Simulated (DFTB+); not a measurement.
**C$_{2}$H$_{4}$SeSi: geometry relaxation (part 1 of 3)**

The run: geometry relaxation of C$_{2}$H$_{4}$SeSi, SMILES C=C1[SiH2][Se]1. Method and program: GFN1-xTB, R-SCC, dispersion built in (DFTB+ 25.1).

The geometry comes from this level: GFN2-xTB.

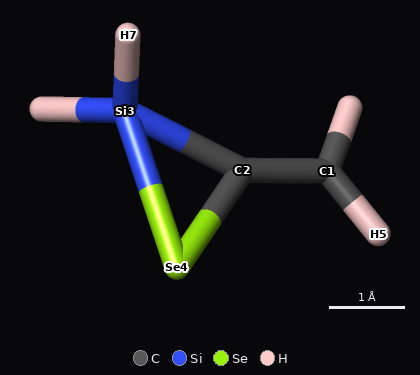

**Figure 1.** The input geometry (stick view, seen at a tilt; atoms are numbered from 1 in the order of the input). Bond lengths as drawn: C–C 1.31 Å, C–H 1.08 Å, C–Se 1.95 Å, C–Si 1.84 Å, H–Si 1.45 Å and Se–Si 2.30 Å.

Input file (dftb_in.hsd):
```
# GFN1-XTB geometry optimisation
Geometry {
  TypeNames {
    "C" "Si" "Se" "H"
  }
  TypesAndCoordinates [Angstrom] {
    1 -0.583790 1.484010 -0.202220
    1 -0.168430 0.237860 -0.260510
    2 0.598360 -1.261370 0.487490
    3 -0.160810 -1.100660 -1.682830
    4 -1.031760 1.986080 -1.045680
    4 -0.489020 2.056670 0.707880
    4 2.042160 -1.308040 0.633300
    4 -0.206700 -2.094550 1.362590
  }
}

Driver = GeometryOptimisation {
  Optimiser = Rational {}
  MaxSteps = 200
  Convergence {
    GradElem = 0.0001
  }
  AppendGeometries = Yes
}

Hamiltonian = xTB {
  Method = "GFN1-xTB"
  Charge = 0
  SCCTolerance = 1e-08
}

Analysis {
  PrintForces = Yes
}

Options {
  WriteResultsTag = Yes
}

ParserOptions {
  ParserVersion = 14
}
```

Run on 1 thread of Intel Xeon @ 2.50GHz (Skylake/Cascade Lake), 32 GiB of memory available, shared host.

Command:
```bash
dftb+ > output.log
```

Output:
```
|  DFTB+ development version (commit: a23bfb2)

Reading input file 'dftb_in.hsd'
Parser version: 14

--------------------------------------------------------------------------------

Processed input in HSD format written to 'dftb_pin.hsd'

Starting initialization...
--------------------------------------------------------------------------------
OpenMP threads:              1
Chosen random seed:          659417870
Current stacksize:           unlimited
Mode:                        Geometry optimisation relaxation
Self consistent charges:     Yes
SCC-tolerance:                 0.100000E-07
Max. scc iterations:                    100
Shell resolved Hubbard:      Yes
Spin polarisation:           No
Nr. of up electrons:            11.000000
Nr. of down electrons:          11.000000
Periodic boundaries:         No
Electronic solver:           Relatively robust
Mixer:                       Broyden mixer
Mixing parameter:                  0.200000
Nr. of chrg. vec. in memory:            100
Max. SCC-cycles:                        100
Max. nr. of geometry steps:             200
tblite library version:      0.3.0
-> parametrization:          GFN1-xTB
-> repulsion:                Yes
-> dispersion:               Yes
-> halogen bonding:          Yes
-> electrostatics:           Yes
   -> isotropic:             Yes
   -> anisotropic:           No
   -> third-order:           Yes
Electronic temperature:              0.950045E-03 H      0.258520E-01 eV
Initial charges:             Set automatically (system chrg:   0.000E+00)
Included shells:             C:  s, p
                            Si:  s, p, d
                            Se:  s, p, d
                             H:  s, s2
Extra options:
                             Mulliken analysis
                             Force calculation
Force type                   original

--------------------------------------------------------------------------------

***  Geometry step: 0

 iSCC Total electronic   Diff electronic      SCC error
    1   -0.11671778E+02    0.00000000E+00    0.10972208E+01
    2   -0.11676504E+02   -0.11671778E+02    0.84149602E+00
    3   -0.11672123E+02   -0.47262852E-02    0.14663071E+00
    4   -0.11677472E+02    0.43804171E-02    0.48920299E-01
    5   -0.11678090E+02   -0.53482446E-02    0.11844356E-01
    6   -0.11678132E+02   -0.61848519E-03    0.78329884E-02
    7   -0.11678148E+02   -0.41365427E-04    0.22510511E-02
    8   -0.11678149E+02   -0.16362999E-04    0.84687014E-03
    9   -0.11678149E+02   -0.97631328E-06    0.35679736E-03
   10   -0.11678149E+02   -0.19878730E-06    0.43141836E-04
   11   -0.11678149E+02   -0.19514417E-07    0.12468277E-04
   12   -0.11678149E+02   -0.41778847E-09    0.99200984E-05
   13   -0.11678149E+02    0.21673330E-10    0.30892176E-06
   14   -0.11678149E+02   -0.26940228E-10    0.60287296E-07
   15   -0.11678149E+02   -0.33750780E-13    0.14504007E-08

Total Energy:                      -11.5469273184 H         -314.2079 eV
Extrapolated to 0K:                -11.5469273184 H         -314.2079 eV
Total Mermin free energy:          -11.5469273184 H         -314.2079 eV
Force related energy:              -11.5469273184 H         -314.2079 eV

total energy  -1.1546927E+01 H       energy change -1.1546927E+01 H
gradient norm  5.3238450E-02 H/a0    max. gradient  3.6364446E-02 H/a0
step length    0.0000000E+00 a0      max. step      0.0000000E+00 a0

--------------------------------------------------------------------------------

***  Geometry step: 1

 iSCC Total electronic   Diff electronic      SCC error
    1   -0.11679479E+02    0.00000000E+00    0.25696092E-01
    2   -0.11679661E+02   -0.13302547E-02    0.88074592E-02
    3   -0.11679665E+02   -0.18139456E-03    0.65837848E-02
    4   -0.11679665E+02   -0.38699726E-05    0.20653378E-02
    5   -0.11679665E+02   -0.54608095E-06    0.50117182E-03
    6   -0.11679666E+02   -0.34114505E-06    0.56418911E-04
    7   -0.11679666E+02   -0.36884188E-07    0.38823418E-04
    8   -0.11679666E+02   -0.84437879E-09    0.18639671E-04
    9   -0.11679666E+02   -0.14295409E-09    0.24201642E-05
   10   -0.11679666E+02   -0.35729641E-10    0.25487074E-06
   11   -0.11679666E+02   -0.40856207E-13    0.72666881E-07
   12   -0.11679666E+02   -0.10658141E-13    0.46215084E-08

Total Energy:                      -11.5491486732 H         -314.2683 eV
Extrapolated to 0K:                -11.5491486732 H         -314.2683 eV
Total Mermin free energy:          -11.5491486732 H         -314.2683 eV
Force related energy:              -11.5491486732 H         -314.2683 eV

total energy  -1.1549149E+01 H       energy change -2.2213548E-03 H
gradient norm  3.8392477E-02 H/a0    max. gradient  2.4853973E-02 H/a0
step length    5.3088404E-02 a0      max. step      3.6261957E-02 a0

--------------------------------------------------------------------------------

***  Geometry step: 2

 iSCC Total electronic   Diff electronic      SCC error
    1   -0.11687866E+02    0.00000000E+00    0.55249199E-01
    2   -0.11688697E+02   -0.82007841E-02    0.22903636E-01
    3   -0.11688734E+02   -0.83047215E-03    0.15529231E-01
    4   -0.11688737E+02   -0.36924548E-04    0.65409026E-02
    5   -0.11688739E+02   -0.34754040E-05    0.12066871E-02
    6   -0.11688739E+02   -0.20375526E-05    0.22949004E-03
    7   -0.11688739E+02   -0.21913076E-06    0.94777942E-04
    8   -0.11688739E+02   -0.12964579E-07    0.53503412E-04
    9   -0.11688739E+02   -0.71113249E-09    0.71024770E-05
   10   -0.11688739E+02   -0.24931168E-09    0.11124951E-05
   11   -0.11688739E+02    0.21316282E-13    0.19316504E-06
   12   -0.11688739E+02   -0.36592951E-12    0.17761199E-07
   13   -0.11688739E+02    0.17763568E-14    0.13586141E-07
   14   -0.11688739E+02   -0.17763568E-14    0.41352921E-10

Total Energy:                      -11.5520212513 H         -314.3465 eV
Extrapolated to 0K:                -11.5520212513 H         -314.3465 eV
Total Mermin free energy:          -11.5520212513 H         -314.3465 eV
Force related energy:              -11.5520212513 H         -314.3465 eV

total energy  -1.1552021E+01 H       energy change -2.8725782E-03 H
gradient norm  3.3529789E-02 H/a0    max. gradient  2.0273280E-02 H/a0
step length    1.3473186E-01 a0      max. step      9.3983248E-02 a0

--------------------------------------------------------------------------------

***  Geometry step: 3

 iSCC Total electronic   Diff electronic      SCC error
    1   -0.11691333E+02    0.00000000E+00    0.11523534E-01
    2   -0.11691354E+02   -0.25935149E-02    0.58592653E-02
    3   -0.11691356E+02   -0.21282377E-04    0.34495969E-02
    4   -0.11691356E+02   -0.20295310E-05    0.14664727E-02
    5   -0.11691356E+02    0.21973293E-07    0.17526318E-03
    6   -0.11691356E+02   -0.98768895E-07    0.52528977E-04
    7   -0.11691356E+02   -0.49657114E-08    0.98774743E-05
    8   -0.11691356E+02   -0.37897507E-09    0.49540437E-05
    9   -0.11691356E+02   -0.14290791E-10    0.11945895E-05
   10   -0.11691356E+02   -0.31601388E-11    0.29229284E-07
   11   -0.11691356E+02   -0.26645353E-13    0.18052980E-07
   12   -0.11691356E+02    0.00000000E+00    0.47431179E-08

Total Energy:                      -11.5529549330 H         -314.3719 eV
Extrapolated to 0K:                -11.5529549330 H         -314.3719 eV
Total Mermin free energy:          -11.5529549330 H         -314.3719 eV
Force related energy:              -11.5529549330 H         -314.3719 eV

total energy  -1.1552955E+01 H       energy change -9.3368169E-04 H
gradient norm  2.5648497E-02 H/a0    max. gradient  1.5537067E-02 H/a0
step length    5.0816250E-02 a0      max. step      2.3402843E-02 a0

--------------------------------------------------------------------------------

***  Geometry step: 4

 iSCC Total electronic   Diff electronic      SCC error
    1   -0.11693204E+02    0.00000000E+00    0.13749479E-01
    2   -0.11693230E+02   -0.18472297E-02    0.10433608E-01
    3   -0.11693234E+02   -0.26165024E-04    0.73719159E-02
    4   -0.11693234E+02   -0.39427140E-05    0.88243194E-03
    5   -0.11693234E+02   -0.58500888E-07    0.37085435E-03
    6   -0.11693234E+02   -0.31469373E-07    0.33582802E-04
    7   -0.11693234E+02   -0.17631105E-07    0.12784907E-04
    8   -0.11693234E+02   -0.15191404E-09    0.39199906E-05
    9   -0.11693234E+02   -0.19518609E-10    0.31905813E-06
   10   -0.11693234E+02   -0.54143356E-11    0.40054905E-07
   11   -0.11693234E+02   -0.53290705E-14    0.22558369E-07
   12   -0.11693234E+02    0.35527137E-14    0.22997262E-08

Total Energy:                      -11.5540172927 H         -314.4008 eV
Extrapolated to 0K:                -11.5540172927 H         -314.4008 eV
Total Mermin free energy:          -11.5540172927 H         -314.4008 eV
Force related energy:              -11.5540172927 H         -314.4008 eV

total energy  -1.1554017E+01 H       energy change -1.0623597E-03 H
gradient norm  1.0828527E-02 H/a0    max. gradient  5.8281818E-03 H/a0
step length    9.7635319E-02 a0      max. step      5.2371485E-02 a0

--------------------------------------------------------------------------------

***  Geometry step: 5

 iSCC Total electronic   Diff electronic      SCC error
    1   -0.11692703E+02    0.00000000E+00    0.31098100E-02
    2   -0.11692705E+02    0.53033087E-03    0.23051318E-02
    3   -0.11692705E+02   -0.15762710E-05    0.16117117E-02
    4   -0.11692705E+02   -0.13743924E-06    0.68715597E-03
    5   -0.11692705E+02    0.87691738E-08    0.60739999E-04
    6   -0.11692705E+02   -0.11946181E-07    0.16414513E-04
    7   -0.11692705E+02   -0.64016525E-09    0.50957652E-05
    8   -0.11692705E+02   -0.64641625E-11    0.16133068E-05
    9   -0.11692705E+02   -0.43698378E-12    0.21288719E-06
   10   -0.11692705E+02   -0.30908609E-12    0.24942040E-07
   11   -0.11692705E+02   -0.71054274E-14    0.91473318E-09

Total Energy:                      -11.5541526788 H         -314.4045 eV
Extrapolated to 0K:                -11.5541526788 H         -314.4045 eV
Total Mermin free energy:          -11.5541526788 H         -314.4045 eV
Force related energy:              -11.5541526788 H         -314.4045 eV

total energy  -1.1554153E+01 H       energy change -1.3538612E-04 H
gradient norm  9.3707392E-03 H/a0    max. gradient  5.2491962E-03 H/a0
step length    2.4191682E-02 a0      max. step      1.1218818E-02 a0

--------------------------------------------------------------------------------

***  Geometry step: 6

 iSCC Total electronic   Diff electronic      SCC error
    1   -0.11691368E+02    0.00000000E+00    0.57062485E-02
    2   -0.11691372E+02    0.13367230E-02    0.29290504E-02
    3   -0.11691372E+02   -0.34266837E-05    0.20638603E-02
    4   -0.11691372E+02   -0.32335584E-06    0.79452909E-03
    5   -0.11691372E+02    0.29881450E-07    0.94624009E-04
    6   -0.11691372E+02   -0.33403937E-07    0.49112919E-04
    7   -0.11691372E+02   -0.25447555E-09    0.45715969E-05
    8   -0.11691372E+02   -0.42609472E-10    0.17521559E-05
    9   -0.11691372E+02   -0.11297629E-11    0.20325955E-06
   10   -0.11691372E+02   -0.87041485E-12    0.43022743E-07
   11   -0.11691372E+02   -0.17763568E-14    0.20362698E-08

Total Energy:                      -11.5543499370 H         -314.4099 eV
Extrapolated to 0K:                -11.5543499370 H         -314.4099 eV
Total Mermin free energy:          -11.5543499370 H         -314.4099 eV
Force related energy:              -11.5543499370 H         -314.4099 eV

total energy  -1.1554350E+01 H       energy change -1.9725813E-04 H
gradient norm  8.2691512E-03 H/a0    max. gradient  3.1576322E-03 H/a0
step length    4.4888532E-02 a0      max. step      2.1571118E-02 a0

--------------------------------------------------------------------------------

***  Geometry step: 7

 iSCC Total electronic   Diff electronic      SCC error
    1   -0.11690633E+02    0.00000000E+00    0.27265534E-02
    2   -0.11690634E+02    0.73905343E-03    0.15187991E-02
    3   -0.11690634E+02   -0.68085158E-06    0.52584354E-03
    4   -0.11690634E+02   -0.10362126E-06    0.95345125E-04
    5   -0.11690634E+02   -0.16506574E-07    0.62236563E-04
    6   -0.11690634E+02   -0.94616581E-09    0.24668420E-04
    7   -0.11690634E+02   -0.24858693E-09    0.72234130E-05
    8   -0.11690634E+02   -0.19941382E-10    0.34717916E-06
    9   -0.11690634E+02   -0.28244074E-11    0.23490722E-06
   10   -0.11690634E+02   -0.71054274E-14    0.32624505E-07
   11   -0.11690634E+02   -0.35527137E-14    0.60735972E-09

Total Energy:                      -11.5544681196 H         -314.4131 eV
Extrapolated to 0K:                -11.5544681196 H         -314.4131 eV
Total Mermin free energy:          -11.5544681196 H         -314.4131 eV
Force related energy:              -11.5544681196 H         -314.4131 eV

total energy  -1.1554468E+01 H       energy change -1.1818267E-04 H
gradient norm  7.9859912E-03 H/a0    max. gradient  3.0060109E-03 H/a0
step length    3.2150403E-02 a0      max. step      1.7841775E-02 a0

--------------------------------------------------------------------------------

***  Geometry step: 8

 iSCC Total electronic   Diff electronic      SCC error
    1   -0.11690333E+02    0.00000000E+00    0.33079102E-02
    2   -0.11690335E+02    0.30046128E-03    0.79818881E-03
    3   -0.11690335E+02   -0.16996076E-05    0.67887076E-03
    4   -0.11690335E+02   -0.93236840E-07    0.31281794E-03
    5   -0.11690335E+02   -0.12634636E-07    0.72883504E-04
    6   -0.11690335E+02   -0.43793360E-08    0.17818266E-04
    7   -0.11690335E+02   -0.28589398E-09    0.18697106E-05
    8   -0.11690335E+02   -0.66879835E-11    0.82873016E-06
    9   -0.11690335E+02   -0.14743762E-12    0.33535719E-06
   10   -0.11690335E+02   -0.49737992E-13    0.21737943E-07
   11   -0.11690335E+02   -0.71054274E-14    0.76945328E-09

Total Energy:                      -11.5545879232 H         -314.4163 eV
Extrapolated to 0K:                -11.5545879232 H         -314.4163 eV
Total Mermin free energy:          -11.5545879232 H         -314.4163 eV
Force related energy:              -11.5545879232 H         -314.4163 eV

total energy  -1.1554588E+01 H       energy change -1.1980362E-04 H
gradient norm  7.2105551E-03 H/a0    max. gradient  3.1528720E-03 H/a0
step length    3.8106168E-02 a0      max. step      2.0772157E-02 a0

--------------------------------------------------------------------------------

***  Geometry step: 9

 iSCC Total electronic   Diff electronic      SCC error
    1   -0.11690726E+02    0.00000000E+00    0.42178779E-02
    2   -0.11690729E+02   -0.39048254E-03    0.10324162E-02
    3   -0.11690729E+02   -0.27985037E-05    0.75441216E-03
    4   -0.11690729E+02   -0.38992759E-07    0.41400590E-03
    5   -0.11690729E+02   -0.54922555E-08    0.65818336E-04
    6   -0.11690729E+02   -0.34983678E-08    0.15171454E-04
    7   -0.11690729E+02   -0.61361227E-09    0.25386427E-05
    8   -0.11690729E+02   -0.74660278E-11    0.90584963E-06
    9   -0.11690729E+02   -0.42454928E-12    0.41125385E-06
   10   -0.11690729E+02   -0.87041485E-13    0.93828305E-08

Total Energy:                      -11.5546637735 H         -314.4184 eV
Extrapolated to 0K:                -11.5546637735 H         -314.4184 eV
Total Mermin free energy:          -11.5546637735 H         -314.4184 eV
Force related energy:              -11.5546637735 H         -314.4184 eV

total energy  -1.1554664E+01 H       energy change -7.5850285E-05 H
gradient norm  5.4327442E-03 H/a0    max. gradient  2.3653150E-03 H/a0
step length    2.8205999E-02 a0      max. step      1.3070578E-02 a0

--------------------------------------------------------------------------------

***  Geometry step: 10

 iSCC Total electronic   Diff electronic      SCC error
    1   -0.11691410E+02    0.00000000E+00    0.35115130E-02
    2   -0.11691412E+02   -0.68133582E-03    0.14667809E-02
    3   -0.11691413E+02   -0.24681816E-05    0.79074249E-03
    4   -0.11691413E+02   -0.65839400E-07    0.30074367E-03
    5   -0.11691413E+02    0.25653932E-08    0.31602631E-04
    6   -0.11691413E+02   -0.70586985E-08    0.71891003E-05
    7   -0.11691413E+02   -0.12108003E-09    0.19271132E-05
    8   -0.11691413E+02   -0.12972734E-10    0.11768811E-05
    9   -0.11691413E+02   -0.15099033E-12    0.17230147E-06
   10   -0.11691413E+02   -0.85265128E-13    0.93135348E-08

Total Energy:                      -11.5547046855 H         -314.4195 eV
Extrapolated to 0K:                -11.5547046855 H         -314.4195 eV
Total Mermin free energy:          -11.5547046855 H         -314.4195 eV
Force related energy:              -11.5547046855 H         -314.4195 eV
```

The DFTB+ run behind this (8 atoms in its input) needed 0.5 s (wall time) on one thread of Intel Xeon Platinum 8259CL (Skylake/Cascade Lake). The machine was shared, so the time is rough.
